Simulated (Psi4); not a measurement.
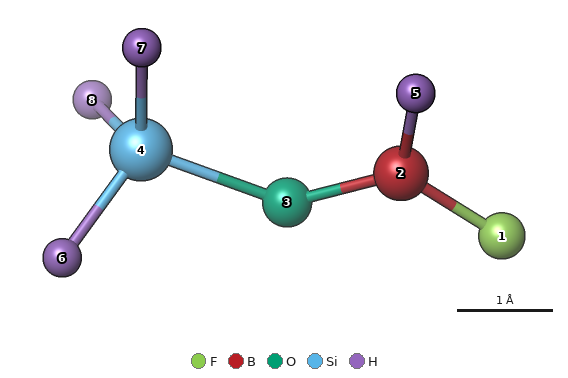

**Figure 1.** The structure (ball-and-stick view, seen at a tilt; atoms are numbered from 1 in the order of the input).

## Run report: BSiH4OF, single-point calculation

- system: BSiH4OF, SMILES FBO[SiH3]
- method: B3LYP/6-31G*, RKS (Psi4 1.11)

The geometry comes from this level: PBE0-D4/def2-TZVP.

## Input file (job.dat)
```
memory 1600 mb

molecule {
  0 1
  F     -1.599400    -1.699200     1.426100
  B     -0.685400    -0.787600     1.133000
  O     -0.487500    -0.477100    -0.157600
  Si     0.521000     0.572800    -0.945400
  H     -0.075300    -0.278500     2.029800
  H     -0.317100     1.531000    -1.702400
  H      1.370700     1.295700     0.034600
  H      1.365000    -0.214300    -1.873700
  units angstrom
  symmetry c1
}

set {
  basis 6-31G*
  scf_type df
  level_shift 0.5
}

result, w = energy("b3lyp", return_wfn=True)
print_variables()
```

Launch command:
```bash
psi4 job.dat job.out -n 1
```

## The program's output
```
Psi4 1.11 release

   => Loading Basis Set <=

    Name: 6-31G*
    Role: ORBITAL
    Keyword: BASIS

         ---------------------------------------------------------
                                   SCF
                              RKS Reference
                        1 Threads,   1525 MiB Core
         ---------------------------------------------------------

  ==> Geometry <==

    Molecular point group: c1
    Full point group: C1

    Geometry (in Angstrom), charge = 0, multiplicity = 1:

       Center              X                  Y                   Z               Mass
    ------------   -----------------  -----------------  -----------------  -----------------
         F           -1.230326598822    -1.311986643985     1.309789874489    18.998403162730
         B           -0.316326598822    -0.400386643985     1.016689874489    11.009305360000
         O           -0.118426598822    -0.089886643985    -0.273910125511    15.994914619570
         SI           0.890073401178     0.960013356015    -1.061710125511    27.976926534650
         H            0.293773401178     0.108713356015     1.913489874489     1.007825032230
         H            0.051973401178     1.918213356015    -1.818710125511     1.007825032230
         H            1.739773401178     1.682913356015    -0.081710125511     1.007825032230
         H            1.734073401178     0.172913356015    -1.990010125511     1.007825032230

  Running in c1 symmetry.

  Rotational constants: A =      1.30937  B =      0.08295  C =      0.08021 [cm^-1]
  Rotational constants: A =  39253.99420  B =   2486.66646  C =   2404.74546 [MHz]
  Nuclear repulsion =  151.784365770348927

  Charge       = 0
  Multiplicity = 1
  Electrons    = 40
  Nalpha       = 20
  Nbeta        = 20

  ==> Algorithm <==

  SCF Algorithm Type is DF.
  DIIS enabled.
  MOM disabled.
  Fractional occupation disabled.
  Guess Type is SAD.
  Energy threshold   = 1.00e-06
  Density threshold  = 1.00e-06
  Integral threshold = 1.00e-12

  ==> Primary Basis <==

  Basis Set: 6-31G*
    Blend: 6-31G*
    Number of shells: 34
    Number of basis functions: 72
    Number of Cartesian functions: 72
    Spherical Harmonics?: false
    Max angular momentum: 2

  ==> DFT Potential <==

   => LibXC <=

    Version 7.1.2

   => Composite Functional: B3LYP <=

    B3LYP Hyb-GGA Exchange-Correlation Functional

    Deriv               =              1
    GGA                 =           TRUE
    Meta                =          FALSE

    Exchange Hybrid     =           TRUE
    MP2 Hybrid          =          FALSE

   => Exchange Functionals <=

    0.0800   Slater exchange
    0.7200         Becke 88

   => Exact (HF) Exchange <=

    0.2000               HF

   => Correlation Functionals <=

    0.1900   Vosko, Wilk & Nusair (VWN5_RPA)
    0.8100   Lee, Yang & Parr

   => LibXC Density Thresholds  <==

    XC_HYB_GGA_XC_B3LYP:  1.00E-15

   => Molecular Quadrature <=

    Radial Scheme          =       TREUTLER
    Pruning Scheme         =           NONE
    Nuclear Scheme         =       TREUTLER

    Blocking Scheme        =         OCTREE
    BS radius alpha        =              1
    Pruning alpha          =              1
    Radial Points          =             75
    Spherical Points       =            302
    Total Points           =         173334
    Total Blocks           =           1350
    Max Points             =            256
    Max Functions          =             71
    Weights Tolerance      =       1.00E-15

   => Loading Basis Set <=

    Name: (6-31G* AUX)
    Role: JKFIT
    Keyword: DF_BASIS_SCF

  ==> Integral Setup <==

  DFHelper Memory: AOs need 0.021 GiB; user supplied 0.822 GiB.
  SCF_SUBTYPE=INCORE selected. In-core MEM_DF algorithm will be used.
  Using in-core AOs.

  ==> MemDFJK: Density-Fitted J/K Matrices <==

    J tasked:                   Yes
    K tasked:                   Yes
    wK tasked:                   No
    Memory [MiB]:               842
    Algorithm:                 Core
    Schwarz Cutoff:           1E-12
    Mask sparsity (%):       1.8904
    Fitting Condition:        1E-10

   => Auxiliary Basis Set <=

  Basis Set: (6-31G* AUX)
    Blend: CC-PVDZ-JKFIT
    Number of shells: 144
    Number of basis functions: 473
    Number of Cartesian functions: 473
    Spherical Harmonics?: false
    Max angular momentum: 3

  Cached 100.0% of DFT collocation blocks in 0.295 [GiB].

  Minimum eigenvalue in the overlap matrix is 5.5520392094E-03.
  Reciprocal condition number of the overlap matrix is 8.7539320013E-04.
    Using symmetric orthogonalization.

  ==> Pre-Iterations <==

  SCF Guess: Superposition of Atomic Densities via on-the-fly atomic UHF (no occupation information).

   -------------------------
    Irrep   Nso     Nmo
   -------------------------
     A         72      72
   -------------------------
    Total      72      72
   -------------------------

  ==> Iterations <==

                           Total Energy        Delta E     RMS |[F,P]|

   @DF-RKS iter SAD:  -491.28942541903615   -4.91289e+02   0.00000e+00
   @DF-RKS iter   1:  -491.78550498016864   -4.96080e-01   9.29843e-03 DIIS/ADIIS
   @DF-RKS iter   2:  -491.46336121204354    3.22144e-01   1.56506e-02 DIIS/ADIIS/SHIFT
   @DF-RKS iter   3:  -491.87999589147785   -4.16635e-01   5.62301e-03 DIIS/ADIIS
   @DF-RKS iter   4:  -491.95158648080712   -7.15906e-02   7.03461e-04 DIIS/ADIIS
   @DF-RKS iter   5:  -491.95260790814632   -1.02143e-03   1.60815e-04 DIIS/ADIIS
   @DF-RKS iter   6:  -491.95264745118055   -3.95430e-05   7.00992e-05 DIIS
   @DF-RKS iter   7:  -491.95265648423566   -9.03306e-06   9.78135e-06 DIIS
   @DF-RKS iter   8:  -491.95265672186355   -2.37628e-07   2.09986e-06 DIIS
   @DF-RKS iter   9:  -491.95265673445869   -1.25951e-08   3.78302e-07 DIIS
  Energy and wave function converged.

  ==> Post-Iterations <==

   Electrons on quadrature grid:
      Ntotal   =   40.0000111425 ; deviation = 1.114e-05

    Orbital Energies [Eh]
    ---------------------

    Doubly Occupied:

       1A    -66.167839     2A    -24.697070     3A    -19.173388
       4A     -6.827288     5A     -5.316840     6A     -3.677172
       7A     -3.674328     8A     -3.674237     9A     -1.201597
      10A     -1.028468    11A     -0.606401    12A     -0.530755
      13A     -0.483920    14A     -0.477096    15A     -0.454321
      16A     -0.403826    17A     -0.395860    18A     -0.361843
      19A     -0.336739    20A     -0.329903

    Virtual:

      21A      0.006784    22A      0.020544    23A      0.072052
      24A      0.074714    25A      0.114182    26A      0.157019
      27A      0.183440    28A      0.218820    29A      0.223581
      30A      0.224274    31A      0.312348    32A      0.336432
      33A      0.422474    34A      0.444131    35A      0.501566
      36A      0.571303    37A      0.576221    38A      0.652472
      39A      0.660557    40A      0.741486    41A      0.836741
      42A      0.878942    43A      1.010266    44A      1.037744
      45A      1.101086    46A      1.111053    47A      1.116657
      48A      1.175013    49A      1.176768    50A      1.297819
      51A      1.301282    52A      1.314351    53A      1.356139
      54A      1.461473    55A      1.557331    56A      1.682518
      57A      1.720198    58A      1.783774    59A      1.843140
      60A      1.852021    61A      1.969308    62A      2.152354
      63A      2.243892    64A      2.342791    65A      2.402804
      66A      2.802968    67A      2.882300    68A      2.919071
      69A      3.185474    70A      3.462530    71A      3.802010
      72A      4.328904

    Final Occupation by Irrep:
              A
    DOCC [    20 ]
    NA   [    20 ]
    NB   [    20 ]

  @DF-RKS Final Energy:  -491.95265673445869

   => Energetics <=

    Nuclear Repulsion Energy =            151.7843657703489271
    One-Electron Energy =                -981.4723954514690831
    Two-Electron Energy =                 374.5838448251851105
    DFT Exchange-Correlation Energy =     -36.8484718785236325
    Empirical Dispersion Energy =           0.0000000000000000
    VV10 Nonlocal Energy =                  0.0000000000000000
    Total Energy =                       -491.9526567344586852

Computation Completed

Properties will be evaluated at   0.000000,   0.000000,   0.000000 [a0]

Properties computed using the SCF density matrix

 Multipole Moments:

 ------------------------------------------------------------------------------------
     Multipole            Electronic (a.u.)      Nuclear  (a.u.)        Total (a.u.)
 ------------------------------------------------------------------------------------

 L = 1.  Multiply by 2.5417464519 to convert [e a0] to [Debye]
 Dipole X            :         -4.5906857            5.0618885            0.4712028
 Dipole Y            :         -4.8037478            5.2799595            0.4762117
 Dipole Z            :          3.8636614           -4.0829518           -0.2192903
 Magnitude           :                                                    0.7049099

 ------------------------------------------------------------------------------------

	total time  =          4 seconds =       0.07 minutes

  Variable Map:
  ----------------------------------------------------------------------------
  "CURRENT ENERGY"              =>    -491.952656734459
  "CURRENT REFERENCE ENERGY"    =>    -491.952656734459
  "DD SOLVATION ENERGY"         =>       0.000000000000
  "DFT FUNCTIONAL TOTAL ENERGY" =>    -491.952656734459
  "DFT TOTAL ENERGY"            =>    -491.952656734459
  "DFT VV10 ENERGY"             =>       0.000000000000
  "DFT XC ENERGY"               =>     -36.848471878524
  "GRID ELECTRONS ALPHA"        =>      20.000005571257
  "GRID ELECTRONS BETA"         =>      20.000005571257
  "GRID ELECTRONS TOTAL"        =>      40.000011142514
  "NUCLEAR REPULSION ENERGY"    =>     151.784365770349
  "ONE-ELECTRON ENERGY"         =>    -981.472395451469
  "PCM POLARIZATION ENERGY"     =>       0.000000000000
  "PE ENERGY"                   =>       0.000000000000
  "SCF ITERATION ENERGY"        =>    -491.952656734459
  "SCF ITERATIONS"              =>       9.000000000000
  "SCF TOTAL ENERGY"            =>    -491.952656734459
  "TWO-ELECTRON ENERGY"         =>     374.583844825185
  "XC GRID RADIAL POINTS"       =>      75.000000000000
  "XC GRID SPHERICAL POINTS"    =>     302.000000000000
  "XC GRID TOTAL POINTS"        =>  173334.000000000000

  Array Variable Map:
  ----------------------------------------------------------------------------
  "CURRENT DIPOLE"              =>       0.471202837846 ... -0.219290333551 1 by 3
  "SCF DIPOLE"                  =>       0.471202837846 ... -0.219290333551 1 by 3
  "SCF TOTAL ENERGIES"          =>    -491.289425419036 ... -491.952656734459 1 by 10

    Psi4 run time: 0:00:03.96
```

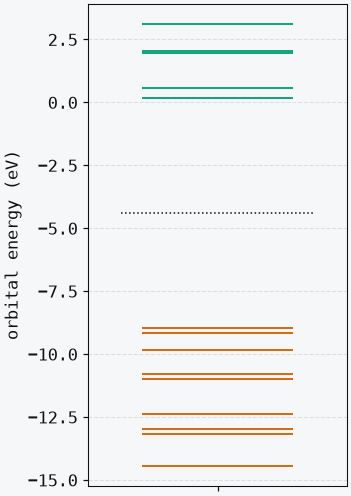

**Figure 2.** Orbital energies near the frontier; the dotted line parts filled from empty levels, and levels within 0.02 eV of each other stand side by side. Highest filled −8.98 eV, lowest empty 0.18 eV, 9.16 eV apart.

## Results in brief

- outcome: converged
- total energy: −491.952657 hartree
- basis functions: 72
- HOMO: −8.98 eV
- LUMO: 0.18 eV
- dipole moment: 1.79 D
- hardware: 1 thread of Intel Xeon (Sapphire Rapids), 16 GiB of memory available, shared host
- wall time: 5.1 s
- peak memory: 0.53 GiB
